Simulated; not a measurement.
**Random alloy of the zinc-blende GaAs-GaSb line, x = 0.125 (64 atoms) under strain**

How stiff is random alloy of the zinc-blende GaAs-GaSb line, x = 0.125 (64 atoms)?

Calculated with an electronic-structure code; Kohn-Sham DFT, PBE, PAW (set soft_2), plane waves.

### 1. Starting point

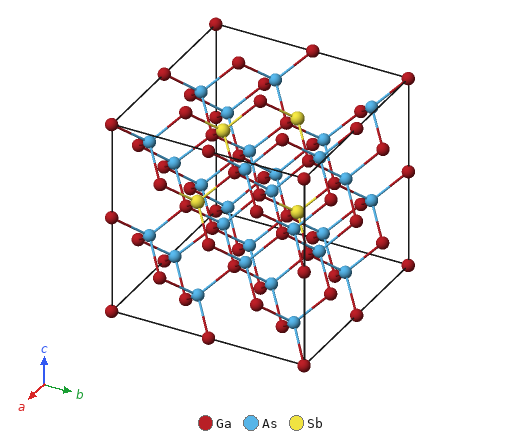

Start, viewed from a free direction; gallium red, arsenic blue, antimony yellow. Bonds to atoms that aren't drawn are left out. Some periodic images of atoms are drawn too.

The cell holds 64 atoms: 32 Ga, 28 As and 4 Sb. Cell: a = 11.615 Å, b = 11.615 Å, c = 11.615 Å, α = 90.0°, β = 90.0°, γ = 90.0°. It derives from GaAs (zinc-blende GaAs-GaSb) and GaSb, repeated 2×2×2. Zinc-blende GaAs-GaSb: 64 atoms, 4 of 32 As sites given to Sb at random, cell and internal coordinates interpolated linearly between the end members (Vegard's rule); not relaxed, displaced by a Gaussian of 0.02 Å. Lattice constants are starting values near those of PBE.

What the set-up can't give: Sampling is at Γ alone. No spin–orbit coupling is included, so levels derived from the heavy atoms are approximate.

### 2. Single point at the start

A single point comes first, to see the forces before anything moves.

The input, input.yaml:

```yaml
crystal:
  lattice:
    - [11.615, 0.0, 0.0]
    - [0.0, 11.615, 0.0]
    - [0.0, 0.0, 11.615]
  atoms:
    - { symbol: Ga, position: [0.0028, 0.99895, 0.99909] }
    - { symbol: As, position: [0.12315, 0.12649, 0.12104] }
    - { symbol: Ga, position: [0.003, 0.24869, 0.25055] }
    - { symbol: As, position: [0.12457, 0.37752, 0.37145] }
    - { symbol: Ga, position: [0.24944, 0.99934, 0.25195] }
    - { symbol: As, position: [0.37311, 0.1247, 0.37349] }
    - { symbol: Ga, position: [0.25007, 0.251, 0.9981] }
    - { symbol: As, position: [0.37697, 0.37655, 0.12587] }
    - { symbol: Ga, position: [0.00155, 0.99882, 0.49979] }
    - { symbol: As, position: [0.12339, 0.12454, 0.62591] }
    - { symbol: Ga, position: [0.99881, 0.24932, 0.74882] }
    - { symbol: As, position: [0.12354, 0.37384, 0.87498] }
    - { symbol: Ga, position: [0.24808, 0.0004, 0.75286] }
    - { symbol: As, position: [0.37628, 0.12467, 0.87347] }
    - { symbol: Ga, position: [0.24871, 0.25291, 0.50009] }
    - { symbol: As, position: [0.3739, 0.37533, 0.62862] }
    - { symbol: Ga, position: [0.00021, 0.50106, 0.00052] }
    - { symbol: As, position: [0.12439, 0.62303, 0.1244] }
    - { symbol: Ga, position: [0.99964, 0.75101, 0.25144] }
    - { symbol: As, position: [0.1266, 0.87549, 0.37652] }
    - { symbol: Ga, position: [0.2487, 0.50216, 0.25088] }
    - { symbol: Sb, position: [0.37449, 0.62584, 0.37487] }
    - { symbol: Ga, position: [0.25195, 0.75262, 0.00376] }
    - { symbol: As, position: [0.3726, 0.87251, 0.12413] }
    - { symbol: Ga, position: [0.00028, 0.50151, 0.50054] }
    - { symbol: As, position: [0.12152, 0.62447, 0.62643] }
    - { symbol: Ga, position: [0.0004, 0.75131, 0.74962] }
    - { symbol: As, position: [0.12465, 0.87532, 0.87571] }
    - { symbol: Ga, position: [0.25034, 0.5002, 0.74885] }
    - { symbol: Sb, position: [0.37565, 0.62521, 0.87694] }
    - { symbol: Ga, position: [0.25206, 0.75032, 0.49935] }
    - { symbol: As, position: [0.3739, 0.87573, 0.62513] }
    - { symbol: Ga, position: [0.49941, 8.0e-05, 0.99893] }
    - { symbol: As, position: [0.6262, 0.12423, 0.12711] }
    - { symbol: Ga, position: [0.50069, 0.25102, 0.24811] }
    - { symbol: As, position: [0.62529, 0.37628, 0.37336] }
    - { symbol: Ga, position: [0.74954, 6.0e-05, 0.24764] }
    - { symbol: As, position: [0.87554, 0.12646, 0.37352] }
    - { symbol: Ga, position: [0.7506, 0.24774, 0.99993] }
    - { symbol: As, position: [0.87222, 0.37693, 0.1257] }
    - { symbol: Ga, position: [0.49996, 0.99867, 0.50219] }
    - { symbol: As, position: [0.62839, 0.1218, 0.62713] }
    - { symbol: Ga, position: [0.5028, 0.25058, 0.74793] }
    - { symbol: Sb, position: [0.62649, 0.37469, 0.87396] }
    - { symbol: Ga, position: [0.74788, 0.00095, 0.75137] }
    - { symbol: As, position: [0.87393, 0.1259, 0.87303] }
    - { symbol: Ga, position: [0.75138, 0.25008, 0.49968] }
    - { symbol: Sb, position: [0.87482, 0.3765, 0.62629] }
    - { symbol: Ga, position: [0.50091, 0.50024, 0.00013] }
    - { symbol: As, position: [0.62606, 0.6254, 0.12618] }
    - { symbol: Ga, position: [0.49947, 0.74581, 0.25179] }
    - { symbol: As, position: [0.62877, 0.87576, 0.37483] }
    - { symbol: Ga, position: [0.74977, 0.49979, 0.25003] }
    - { symbol: As, position: [0.87307, 0.62411, 0.37328] }
    - { symbol: Ga, position: [0.75043, 0.74949, 0.00085] }
    - { symbol: As, position: [0.8747, 0.8767, 0.12537] }
    - { symbol: Ga, position: [0.50377, 0.49673, 0.49889] }
    - { symbol: As, position: [0.62655, 0.62935, 0.62457] }
    - { symbol: Ga, position: [0.50008, 0.74961, 0.75229] }
    - { symbol: As, position: [0.62451, 0.87617, 0.87445] }
    - { symbol: Ga, position: [0.74781, 0.50054, 0.75087] }
    - { symbol: As, position: [0.87723, 0.62481, 0.87394] }
    - { symbol: Ga, position: [0.75097, 0.75041, 0.50048] }
    - { symbol: As, position: [0.87487, 0.877, 0.62564] }
kpoints:
  mp_grid: { grid: [1, 1, 1] }
hamiltonian:
  xc: pbe
scf:
  occupations: { method: fermi_dirac, width: 0.05 }
output:
  forces: true
```

Started as:

```bash
$ dft run input.yaml --threads 4 --pin off --max-ram 8192MiB --backend cpu --events-out ev --progress --plain --runs-dir out
```

Numbers of over 12 decimals in the logs are rounded to 6 here.

The log of the run:

```text
Engine: dft, aarch64-unknown-linux-gnu
Pseudopotentials: kind: paw
Pseudopotential: Ga, paw, valence charge 13, recommended cutoff 420 eV (normal), Ga.paw
Pseudopotential: As, paw, valence charge 15, recommended cutoff 420 eV (normal), As.paw
Pseudopotential: Sb, paw, valence charge 15, recommended cutoff 420 eV (normal), Sb.paw
[... 5 lines on functional and potentials left out ...]
Crystal: 64 atoms, lattice volume = 1566.959 Å³
Basis set: ecut = 420 eV, 30647 PW (Γ), exchange–correlation on 160×160×160 points (8 copies of the dense FFT grid, shifted against one another)
Bands: 512, of which v1, the nominal top of the filled ones, is band 448 counted from 1 (447 counted from 0)
Symmetry: 1 space group operations
Space group: P1 (ITA 1), of the structure as read, at distance tolerance 1.2e-4 Å
k-points: 1
[... 7 lines on functional and potentials left out ...]
Initial density: superposition of atomic densities (neutral atoms: chi_scale 0, normalization atom), corrected by the library's trained network
Initial wavefunctions: pseudopotential atomic-orbital guess
Functional: x = pbe(κ = 0.804, μ = 0.219515), c = pbe(β = 0.066725)
SCF iter   1: F=—  HF=-282979.103224 eV  |F-HF|=—  |Δ(HF+E_count)|=         —  Δρ=1.07e-3  dr2=1.63e-2  ethr=1.77e-3  ⟨swp⟩=6.0  Hψ=1810  notcnv=0
preconditioner: auto → LDOS  [insulator: Δε(μ)=0.589 eV  Ē_g=13.614 eV  σ=0.050 eV  W_gap=0.58  n_scr=436 (ndim 8)  ℏωp=22.5 eV  f_vac=0.104  D(μ)=28.02/eV (n_scr^D=170)  ε∞_Penn≈3.7  β→1.0]
SCF iter   2: F=—  HF=-282979.073662 eV  |F-HF|=—  |Δ(HF+E_count)|=   2.96e-2  Δρ=9.81e-4  dr2=1.03e-2  ethr=1.82e-6  ⟨swp⟩=3.0  Hψ=1048  notcnv=0  defer=26
SCF iter   3: F=—  HF=-282979.066745 eV  |F-HF|=—  |Δ(HF+E_count)|=   6.92e-3  Δρ=2.02e-4  dr2=1.05e-3  ethr=1.15e-6  ⟨swp⟩=2.0  Hψ=908  notcnv=0  defer=26
SCF iter   4: F=—  HF=-282979.066095 eV  |F-HF|=—  |Δ(HF+E_count)|=   6.50e-4  Δρ=7.47e-5  dr2=2.52e-4  ethr=1.17e-7  ⟨swp⟩=2.0  Hψ=748  notcnv=0  defer=26
SCF iter   5: F=—  HF=-282979.066051 eV  |F-HF|=—  |Δ(HF+E_count)|=   4.40e-5  Δρ=3.47e-5  dr2=6.68e-5  ethr=2.81e-8  ⟨swp⟩=2.0  Hψ=908  notcnv=0  defer=26
SCF iter   6: F=—  HF=-282979.065978 eV  |F-HF|=—  |Δ(HF+E_count)|=   7.27e-5  Δρ=1.60e-5  dr2=9.57e-6  ethr=7.46e-9  ⟨swp⟩=2.0  Hψ=908  notcnv=0  defer=26
SCF iter   7: F=—  HF=-282979.065976 eV  |F-HF|=—  |Δ(HF+E_count)|=   1.71e-6  Δρ=5.32e-6  dr2=1.44e-6  ethr=1.07e-9  ⟨swp⟩=2.0  Hψ=908  notcnv=0  defer=26
SCF iter   8: F=—  HF=-282979.065976 eV  |F-HF|=—  |Δ(HF+E_count)|=   3.37e-7  Δρ=2.61e-6  dr2=1.97e-7  ethr=1.61e-10  ⟨swp⟩=2.0  Hψ=768  notcnv=0  defer=26
SCF iter   9: F=-282979.065976 eV  HF=-282979.065976 eV  |F-HF|=6.89e-8  |Δ(HF+E_count)|=   5.92e-8  Δρ=1.08e-6  dr2=7.30e-8  ethr=1.12e-11  ⟨swp⟩=4.0  Hψ=1503  notcnv=0
SCF 1 converged in 9 iterations: F = -282979.065976 eV  dr2 = 7.30e-8
  greatest PAW one-centre occupation: 0.999 electrons in one spin orbital (limit 2), on the As atom at site 23 (counted from 0), in its partial waves of l = 2
SCF converged after 9 iterations
Free energy (F): -282979.065976 eV
Harris-Foulkes:  -282979.065976 eV  (|F-HF|=6.89e-8)
Internal energy: -282978.854194 eV  (E = F + TS)
E sigma→0 (E₀):  -282978.960085 eV
Entropy (-TS):   -0.211781 eV (-3.309 meV/atom)
Fermi energy:    7.600883 eV
--- Per-component energies (eV) ---
  E_band       = -10237.715924
  E_kinetic    = 7414.880557
  E_local      = -127780.180777  (includes V_loc(G=0)·N_el)
  E_nonlocal   = -3724.563293
  E_hartree    = 63487.896781
  E_xc         = -4967.640118
  E_vxc        = -4440.491037  (∫ρ·V_xc dr)
  E_paw        = -133353.981788  (= ΣΔE_a)
  E_vpaw       = -8683.167551  (= ΣTr[D̂ρ^β])
  E_aug_tail   = -0.003691  (compensation charges beyond the density's cutoff)
  E_ewald      = -84055.261867
  E_smearing   = -0.211781  (= −TS)
  E_closure    = 0.000000  (closes the sum)
  Σ components = -282979.065976   (vs F -282979.065976, Δ=0.00e0)
--- Forces (eV/Å), atoms counted from 1 ---
  atom   1  Ga    -0.40920251     0.15245748    -0.04488784
  atom   2  As     0.34451624    -0.14227902     0.31706145
  atom   3  Ga    -0.34135530     0.19083677    -0.23738283
  atom   4  As     0.02290633    -0.08403798     0.33589354
  atom   5  Ga    -0.07166175     0.08463930    -0.36320679
  atom   6  As     0.24092617     0.17546259     0.22119997
  atom   7  Ga     0.15534260     0.00596174     0.06024008
  atom   8  As    -0.28545202    -0.04187858    -0.10588721
  atom   9  Ga    -0.18974879     0.15311453     0.01400120
  atom  10  As     0.16946400     0.08368814    -0.09630695
  atom  11  Ga     0.79779522    -0.71347187     0.83690031
  atom  12  As     0.07064044     0.12123126    -0.10927426
  atom  13  Ga     0.12168241     0.02844734    -0.20060327
  atom  14  As    -0.03754815     0.16200208     0.03226726
[...]
atom  63  Ga     0.18798872     0.09385163    -0.06356934
  atom  64  As    -0.01048537    -0.08142319    -0.00762138
  max |Σ_I F_I| component: 8.52e-6 eV/Å
```

Run time: 25 s. Hardware: 4 threads of Arm Neoverse V1, shared host; peak memory 2.4 GiB; 99 s of CPU time.

The r.m.s. force at the start is 0.42 eV/Å.

### 3. Cell and atoms relaxed

The cell is relaxed with the atoms, since the starting lattice needn't suit this functional.

The input, input.yaml:

```yaml
crystal:
  lattice:
    - [11.615, 0.0, 0.0]
    - [0.0, 11.615, 0.0]
    - [0.0, 0.0, 11.615]
  atoms:
    [... the 64 atom lines of step 2 ...]
kpoints:
  mp_grid: { grid: [1, 1, 1] }
hamiltonian:
  xc: pbe
scf:
  occupations: { method: fermi_dirac, width: 0.05 }
output:
  forces: true
relax:
  f_tol: 0.05
  max_steps: 150
  cell: {}
```

The log of the run:

```text
[...]
Crystal: 64 atoms, lattice volume = 1566.959 Å³
Basis set: ecut = 420 eV, 30647 PW (Γ), exchange–correlation on 160×160×160 points (8 copies of the dense FFT grid, shifted against one another)
Bands: 538, of which v1, the nominal top of the filled ones, is band 448 counted from 1 (447 counted from 0)
Symmetry: 1 space group operations
[...]
k-points: 1
[...]
SCF iter   1: F=—  HF=-282979.102190 eV  |F-HF|=—  |Δ(HF+E_count)|=         —  Δρ=1.06e-3  dr2=1.63e-2  ethr=1.77e-3  ⟨swp⟩=6.0  Hψ=1926  notcnv=0
[...]
SCF iter   8: F=—  HF=-282979.065976 eV  |F-HF|=—  |Δ(HF+E_count)|=   3.45e-7  Δρ=2.59e-6  dr2=1.95e-7  ethr=1.61e-10  ⟨swp⟩=2.0  Hψ=768  notcnv=0  defer=54
SCF iter   9: F=-282979.065976 eV  HF=-282979.065976 eV  |F-HF|=6.81e-8  |Δ(HF+E_count)|=   5.79e-8  Δρ=1.08e-6  dr2=7.22e-8  ethr=1.12e-11  ⟨swp⟩=4.0  Hψ=1529  notcnv=0
SCF 1 converged in 9 iterations: F = -282979.065976 eV  dr2 = 7.22e-8
[...]
relax step   1: F+E_penalty+E_count = -282979.06597582 eV  Δ(F+E_penalty+E_count) = +0.000e0 eV  max|allowed force component| = 1.720e0 eV/Å  Δτ_max = 0.0000 Å  P = +1.144 GPa  Ω = 1566.959 Å³  (9 SCF iters, dr2 threshold 1.00e-7 eV, accepted)
[...]
relax step   2: F+E_penalty+E_count = -282980.63766501 eV  Δ(F+E_penalty+E_count) = -1.572e0 eV  max|allowed force component| = 2.504e-1 eV/Å  Δτ_max = 0.1997 Å  P = +0.233 GPa  Ω = 1594.343 Å³  energy of the carried Pulay correction = -5.372e-3 eV  (9 SCF iters, dr2 threshold 6.40e-6 eV, accepted)
[...]
relax step   3: F+E_penalty+E_count = -282980.73264134 eV  Δ(F+E_penalty+E_count) = -9.498e-2 eV  max|allowed force component| = 4.771e-2 eV/Å  Δτ_max = 0.0650 Å  P = +0.142 GPa  Ω = 1597.335 Å³  energy of the carried Pulay correction = -5.953e-3 eV  (7 SCF iters, dr2 threshold 3.92e-6 eV, accepted)
[...]
relax step   4: F+E_penalty+E_count = -282980.73601530 eV  Δ(F+E_penalty+E_count) = -3.374e-3 eV  max|allowed force component| = 2.203e-2 eV/Å  Δτ_max = 0.0137 Å  P = +0.004 GPa  Ω = 1601.361 Å³  energy of the carried Pulay correction = -6.734e-3 eV  (8 SCF iters, dr2 threshold 5.69e-8 eV, accepted)
[...]
relax step   5: F+E_penalty+E_count = -282980.73740803 eV  Δ(F+E_penalty+E_count) = -1.393e-3 eV  max|allowed force component| = 6.770e-3 eV/Å  Δτ_max = 0.0064 Å  P = -0.001 GPa  Ω = 1601.623 Å³  energy of the carried Pulay correction = -6.784e-3 eV  (10 SCF iters, accepted)
[...]
relax step   6: F+E_penalty+E_count = -282980.74382788 eV  Δ(F+E_penalty+E_count) = -6.420e-3 eV  max|allowed force component| = 6.768e-3 eV/Å  Δτ_max = 0.0000 Å  P = -0.003 GPa  Ω = 1601.623 Å³  stress off target by 1.77e-2 GPa  SCF on the basis re-selected at this cell (its energy is not comparable with the rows above)  (7 SCF iters)
basis re-selected at this cell: Δ(F+E_penalty+E_count) = -6.420e-3 eV, ΔP = -0.002 GPa vs the last step (what re-selecting the basis moved, of the pressure what is left beyond the Pulay correction that the steps carried, after the strain that the cell walked since its last selection, [...]
SCF converged after 7 iterations
Free energy (F): -282980.743828 eV
[...]
Internal energy: -282980.569766 eV  (E = F + TS)
E sigma→0 (E₀):  -282980.656797 eV
Entropy (-TS):   -0.174062 eV (-2.720 meV/atom)
Fermi energy:    7.304671 eV
[...]
Σ components = -282980.743828   (vs F -282980.743828, Δ=0.00e0)
--- Forces (eV/Å), atoms counted from 1 ---
  atom   1  Ga    -0.00182730     0.00065115     0.00230504
  atom   2  As     0.00024894    -0.00132231     0.00040240
  atom   3  Ga     0.00117978    -0.00090896     0.00150400
  atom   4  As    -0.00025697     0.00090841    -0.00044120
[...]
atom  64  As    -0.00188639     0.00363344     0.00048553
  max |Σ_I F_I| component: 1.93e-6 eV/Å
--- Stress (GPa, compression-positive) ---
        0.001995       0.011955       0.010039
        0.011955      -0.004260       0.007759
        0.010039       0.007759      -0.007294
  P = ⅓ Tr σ = -0.0032 GPa (-0.032 kbar)
--- Relaxed structure (5 steps of the walk, 5 accepted, 1 SCFs on fresh bases) ---
  F+E_penalty+E_count = -282980.74382788 eV   max|allowed force component| = 6.768e-3 eV/Å   (the final SCF, on the basis selected at the relaxed cell)
  cell:  # Å, volume = 1601.6225 Å³
    - [11.678711, 0.031537, 0.019132]
    - [0.031537, 11.705877, -0.0094828]
    - [0.019132, -0.0094828, 11.715637]
  atoms:
    - { symbol: Ga, position: [0.000460475, 0.999587, 1.002399] }
    - { symbol: As, position: [0.125262, 0.124683, 0.124946] }
    - { symbol: Ga, position: [-0.000520525, 0.249103, 0.250420] }
    - { symbol: As, position: [0.124479, 0.372502, 0.372568] }
[...]
- { symbol: As, position: [0.875548, 0.875567, 0.624440] }
```

The job ended after 2.9 min (4 threads; peak memory 2.5 GiB).

The relaxation converged after 5 steps, with a largest force component of 0.0068 eV/Å.

### 4. Single point at the relaxed geometry

One more single point at the end of the walk gives the fuller output and checks the residual forces.

The input, input.yaml:

```yaml
crystal:
  lattice:
    - [11.67871, 0.03154, 0.01913]
    - [0.03154, 11.70588, -0.00948]
    - [0.01913, -0.00948, 11.71564]
  atoms:
    - { symbol: Ga, position: [0.00046, 0.99959, 0.0024] }
    - { symbol: As, position: [0.12526, 0.12468, 0.12495] }
    - { symbol: Ga, position: [0.99948, 0.2491, 0.25042] }
    - { symbol: As, position: [0.12448, 0.3725, 0.37257] }
    - { symbol: Ga, position: [0.24941, 0.00143, 0.25129] }
    - { symbol: As, position: [0.37448, 0.12431, 0.37417] }
    [... 52 atom lines left out ...]
    - { symbol: Ga, position: [0.50587, 0.75846, 0.74477] }
    - { symbol: As, position: [0.62733, 0.87743, 0.87451] }
    - { symbol: Ga, position: [0.75125, 0.51561, 0.752] }
    - { symbol: As, position: [0.87789, 0.62963, 0.87705] }
    - { symbol: Ga, position: [0.75219, 0.75248, 0.49828] }
    - { symbol: As, position: [0.87555, 0.87557, 0.62444] }
kpoints:
  mp_grid: { grid: [1, 1, 1] }
hamiltonian:
  xc: pbe
scf:
  occupations: { method: fermi_dirac, width: 0.05 }
output:
  forces: true
  stress: true
  populations: true
  dos:
    method: { smearing: { sigma: 0.1 } }
    de: 0.1
    projected: { site_lists: { As: [As], Ga: [Ga], Sb: [Sb] } }
  eigenvalues: true
  write_density: true
  write_potential: true
  volumetric_format: npy
  elf: true
```

The log of the run:

```text
[...]
Crystal: 64 atoms, lattice volume = 1601.623 Å³
Basis set: ecut = 420 eV, 31345 PW (Γ), exchange–correlation on 160×160×160 points (8 copies of the dense FFT grid, shifted against one another)
Bands: 538, of which v1, the nominal top of the filled ones, is band 448 counted from 1 (447 counted from 0)
Symmetry: 1 space group operations
[...]
k-points: 1
[...]
SCF iter   1: F=—  HF=-282980.789799 eV  |F-HF|=—  |Δ(HF+E_count)|=         —  Δρ=1.40e-3  dr2=7.03e-2  ethr=1.77e-3  ⟨swp⟩=7.0  Hψ=2094  notcnv=0
[...]
SCF iter  10: F=-282980.743826 eV  HF=-282980.743826 eV  |F-HF|=2.12e-8  |Δ(HF+E_count)|=   3.92e-8  Δρ=6.99e-7  dr2=1.95e-8  ethr=1.12e-11  ⟨swp⟩=12.0  Hψ=3874  notcnv=0
SCF 1 converged in 10 iterations: F = -282980.743826 eV  dr2 = 1.95e-8
[...]
SCF converged after 10 iterations
Free energy (F): -282980.743826 eV
[...]
Internal energy: -282980.569770 eV  (E = F + TS)
E sigma→0 (E₀):  -282980.656798 eV
Entropy (-TS):   -0.174056 eV (-2.720 meV/atom)
Fermi energy:    7.304665 eV
[...]
--- Forces (eV/Å), atoms counted from 1 ---
  atom   1  Ga    -0.00183440     0.00035349     0.00202312
  atom   2  As     0.00033998    -0.00098427    -0.00003128
  atom   3  Ga     0.00114634    -0.00055553     0.00160151
  atom   4  As    -0.00025272     0.00116758    -0.00058562
  atom   5  Ga    -0.00174129     0.00021744     0.00104050
  atom   6  As     0.00328740     0.00147807    -0.00050712
  atom   7  Ga    -0.00144532    -0.00229776    -0.00096170
  atom   8  As     0.00259523     0.00251775    -0.00037927
  atom   9  Ga    -0.00080277     0.00129464    -0.00060509
  atom  10  As     0.00063063     0.00074642     0.00085798
  atom  11  Ga    -0.00470562    -0.00032623    -0.00193039
  atom  12  As     0.00094538     0.00308656     0.00235961
  atom  13  Ga    -0.00006042    -0.00051437     0.00065096
  atom  14  As     0.00171632     0.00254837    -0.00035551
[...]
atom  63  Ga    -0.00067582     0.00013038    -0.00110686
  atom  64  As    -0.00215915     0.00333603     0.00056100
  max |Σ_I F_I| component: 1.86e-5 eV/Å
--- Stress (GPa, compression-positive) ---
        0.001949       0.012031       0.009922
        0.012031      -0.004322       0.007689
        0.009922       0.007689      -0.007282
  P = ⅓ Tr σ = -0.0032 GPa (-0.032 kbar)
--- Band table (eV) ---
[...]
--- Löwdin populations: 64 sites ---
  site symbol       q [e]
     0     Ga     12.9288
     1     As     15.0346
     2     Ga     12.9303
[...]
63     As     15.0340
  spilling = 0.001367 (of n_electrons = 896.000000)
```

Wall time 46 s (4 threads); peak memory 2.5 GiB; 3 min of CPU time.

The run gave:

```
free energy                             : -282980.7438 eV
free energy per atom                    : -4421.5741 eV/atom
SCF cycles                              : 10
pressure                                : -0.003219 GPa
r.m.s. force component                  : 0.00195 eV/Å
longest force                           : 0.01045 eV/Å
Fermi energy                            : 7.305 eV
levels partly filled by over 2 per cent : 3
spilling of the projection              : 0.001367
```

(Continued in part 2 of 3.)

[Logs are printed without paths, hosts, clocks, repeated set-up lines and the standing remarks that a program may print on its own settings, such as how far it seeks lower states.]

[Hosts, paths, dates, database ids (printed as entryN), source tags and the programs' standing remarks are cut or masked in the printed files.]
